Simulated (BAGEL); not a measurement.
# AlNH4O2 (SMILES [NH2][Al]([OH])[OH]) at B3LYP/6-31G(d) (density fitting with qzvpp-jkfit, spherical functions)

Aim: the energy change on altering one bond length of AlNH4O2 at B3LYP/6-31G* (density fitting with qzvpp-jkfit, spherical functions), from 2 runs. 

The results are computed with BAGEL 1.2.2.

1 further run of the same task is left out (set aside as unsound or not needed).

## 1. Starting point

The species is AlNH4O2 (8 atoms), meant as a singlet with charge 0. SMILES: `[NH2][Al]([OH])[OH]`. The coordinates come from a PBE0-D4/def2-TZVP relaxation. This is one conformer, not always the lowest.

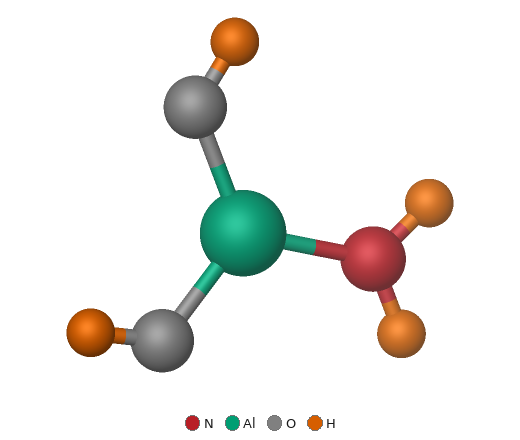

Viewed from a chosen angle; nitrogen red, aluminium teal, oxygen grey, hydrogen orange.

## 2. A single-point energy at B3LYP/6-31G(d) (density fitting with qzvpp-jkfit, spherical functions)

Contents of dft.json:

```json
{ "bagel": [

{
  "title": "molecule",
  "basis": "6-31gs.json",
  "df_basis": "qzvpp-jkfit",
  "angstrom": true,
  "geometry": [
    { "atom": "N", "xyz": [   -0.453400,    1.370900,    0.159000 ] },
    { "atom": "Al", "xyz": [    0.021900,   -0.314300,   -0.015200 ] },
    { "atom": "O", "xyz": [    1.569400,   -0.806100,   -0.500900 ] },
    { "atom": "O", "xyz": [   -1.140100,   -1.496100,    0.324200 ] },
    { "atom": "H", "xyz": [    0.132800,    2.170000,   -0.009000 ] },
    { "atom": "H", "xyz": [   -1.372600,    1.662000,    0.447700 ] },
    { "atom": "H", "xyz": [    2.287000,   -0.213800,   -0.712700 ] },
    { "atom": "H", "xyz": [   -0.952800,   -2.429800,    0.251200 ] }
  ]
},
{
  "title": "ks",
  "xc_func": "b3lyp"
},
{
  "title": "print",
  "file": "orbitals.molden",
  "orbitals": true
}

]}
```

The basis set 6-31G* is read from a file made from the Basis Set Exchange's data (not shown).

The run is started by

```bash
$ BAGEL_NUM_THREADS=1 BAGEL dft.json > dft.out
```

Standard output:

```text
* using 1 threads per process

  ===============================================================
  ===============================================================

  *** Geometry ***

  { "atom" : "N", "xyz" : [     -0.856802,      2.590626,      0.300466 ] },
  { "atom" : "Al", "xyz" : [      0.041385,     -0.593941,     -0.028724 ] },
  { "atom" : "O", "xyz" : [      2.965736,     -1.523308,     -0.946564 ] },
  { "atom" : "O", "xyz" : [     -2.154477,     -2.827219,      0.612649 ] },
  { "atom" : "H", "xyz" : [      0.250956,      4.100706,     -0.017008 ] },
  { "atom" : "H", "xyz" : [     -2.593838,      3.140725,      0.846030 ] },
  { "atom" : "H", "xyz" : [      4.321804,     -0.404023,     -1.346808 ] },
  { "atom" : "H", "xyz" : [     -1.800531,     -4.591657,      0.474699 ] },

  Number of auxiliary basis functions:      431

  Since a DF basis is specified, we compute 2- and 3-index integrals:
    o Being stored without compression. Storage requirement is 0.016 GB

  Number of basis functions:       68
  Number of electrons      :       40

    * METHOD: MOLECULE                             0.15

  *** Kohn-Sham DFT ***

    * Removing 13906 points whose weight is below 1.00e-10
    * Grid points: 105342

  === Nuclear Repulsion ===
   161.6987015513

       - DIIS with orbital gradients will be used.

  === KS iteration (b3lyp / 6-31gs.json) ===
      0       -427.20042484          0.13379416           0.25
      1       -387.59299648          0.16581902           0.24
      2       -408.88812098          0.15980462           0.24
      3       -440.32955250          0.11504802           0.24
      4       -448.72440106          0.06314505           0.24
      5       -449.75169354          0.03641797           0.24
      6       -450.01096996          0.02074385           0.24
      7       -449.99835273          0.02179660           0.24
      8       -450.14240926          0.00790872           0.24
      9       -450.16054011          0.00130461           0.24
     10       -450.16099099          0.00049702           0.24
     11       -450.16105827          0.00012806           0.24
     12       -450.16105987          0.00010308           0.25
     13       -450.16106289          0.00002553           0.24
     14       -450.16106307          0.00000808           0.24
     15       -450.16106309          0.00000279           0.24
     16       -450.16106309          0.00000025           0.24
     17       -450.16106309          0.00000011           0.24
     18       -450.16106309          0.00000002           0.24
     19       -450.16106309          0.00000001           0.24
     20       -450.16106309          0.00000000           0.25
    * SCF iteration converged.

    * Permanent dipole moment:
           (   -0.414455,    -0.559828,     0.118656) a.u.

    * METHOD: KS                                   5.49

    * METHOD: PRINT                                0.01

  ===============================================================
```

Wall time 6 s (1 thread of Arm Neoverse V2, shared host); peak memory 0.35 GiB.

## 3. The distorted shape

Contents of calc.json:

```json
{ "bagel": [

{
  "title": "molecule",
  "basis": "6-31gs.json",
  "df_basis": "qzvpp-jkfit",
  "angstrom": "true",
  "geometry": [
    { "atom": "N", "xyz": [   -0.917641,    1.518437,    0.304707 ] },
    { "atom": "Al", "xyz": [   -0.442341,   -0.166763,    0.130507 ] },
    { "atom": "O", "xyz": [    1.569400,   -0.806100,   -0.500900 ] },
    { "atom": "O", "xyz": [   -1.604341,   -1.348563,    0.469907 ] },
    { "atom": "H", "xyz": [   -0.331441,    2.317537,    0.136707 ] },
    { "atom": "H", "xyz": [   -1.836841,    1.809537,    0.593407 ] },
    { "atom": "H", "xyz": [    2.287000,   -0.213800,   -0.712700 ] },
    { "atom": "H", "xyz": [   -1.417041,   -2.282263,    0.396907 ] }
  ]
},
{
  "title": "ks",
  "xc_func": "b3lyp"
},
{
  "title": "print",
  "file": "orbitals.molden",
  "orbitals": "true"
}

]}
```

The basis set 6-31G* is read from a file made from the Basis Set Exchange's data (not shown).

The run is started by

```bash
$ BAGEL_NUM_THREADS=1 BAGEL calc.json > calc.out
```

Standard output:

```text
* using 1 threads per process

  ===============================================================
  ===============================================================

  *** Geometry ***

  { "atom" : "N", "xyz" : [     -1.734090,      2.869430,      0.575813 ] },
  { "atom" : "Al", "xyz" : [     -0.835903,     -0.315136,      0.246622 ] },
  { "atom" : "O", "xyz" : [      2.965736,     -1.523308,     -0.946564 ] },
  { "atom" : "O", "xyz" : [     -3.031765,     -2.548415,      0.887996 ] },
  { "atom" : "H", "xyz" : [     -0.626333,      4.379510,      0.258339 ] },
  { "atom" : "H", "xyz" : [     -3.471126,      3.419529,      1.121377 ] },
  { "atom" : "H", "xyz" : [      4.321804,     -0.404023,     -1.346808 ] },
  { "atom" : "H", "xyz" : [     -2.677819,     -4.312852,      0.750046 ] },

  Number of auxiliary basis functions:      431

  Since a DF basis is specified, we compute 2- and 3-index integrals:
    o Being stored without compression. Storage requirement is 0.016 GB

  Number of basis functions:       68
  Number of electrons      :       40

    * METHOD: MOLECULE                             0.15

  *** Kohn-Sham DFT ***

    * Removing 13288 points whose weight is below 1.00e-10
    * Grid points: 105960

  === Nuclear Repulsion ===
   150.2171761822

       - DIIS with orbital gradients will be used.

  === KS iteration (b3lyp / 6-31gs.json) ===
      0       -430.37269057          0.13526334           0.26
      1       -419.95451810          0.14605717           0.25
      2       -413.95854730          0.13043098           0.25
      3       -427.14789951          0.17911485           0.25
      4       -447.95422976          0.07501517           0.25
      5       -448.15662526          0.07420208           0.25
      6       -450.00644172          0.01659779           0.25
      7       -450.04524908          0.01299652           0.25
      8       -450.09524155          0.00465963           0.25
      9       -450.10130879          0.00141877           0.25
     10       -450.10186765          0.00044433           0.25
     11       -450.10192838          0.00001308           0.25
     12       -450.10192844          0.00000649           0.25
     13       -450.10192844          0.00000636           0.25
     14       -450.10192845          0.00000154           0.24
     15       -450.10192845          0.00000065           0.24
     16       -450.10192845          0.00000014           0.24
     17       -450.10192845          0.00000007           0.25
     18       -450.10192845          0.00000001           0.24
     19       -450.10192845          0.00000000           0.23
    * SCF iteration converged.

    * Permanent dipole moment:
           (    0.284329,    -0.694363,    -0.099206) a.u.

    * METHOD: KS                                   5.36

    * METHOD: PRINT                                0.01

  ===============================================================
```

Run time: 5.7 s. Hardware: 1 thread of Arm Neoverse V2, shared host; peak memory 0.36 GiB.

## 4. What came out

At B3LYP/6-31G* (density fitting with qzvpp-jkfit, spherical functions):

| quantity | value |
| --- | --- |
| first shape: total energy | -450.16106 Eh |
| first shape: dipole moment | 1.80 D |
| first shape: HOMO energy | -6.64 eV |
| first shape: LUMO energy | -0.12 eV |
| first shape: HOMO–LUMO gap | 6.53 eV |
| distorted shape: total energy | -450.10193 Eh |
| distorted shape: dipole moment | 1.92 D |
| distorted shape: HOMO energy | -6.52 eV |
| distorted shape: LUMO energy | -1.03 eV |
| distorted shape: HOMO–LUMO gap | 5.49 eV |
| energy change with the Al2–O3 bond stretched from 1.695 to 2.203 Å | 1.609 eV |

What this shows: With the Al2–O3 bond stretched from 1.695 to 2.203 Å the energy rises by 1.61 eV (37 kcal/mol). The first shape isn't relaxed at this level, so the change isn't measured from a minimum.
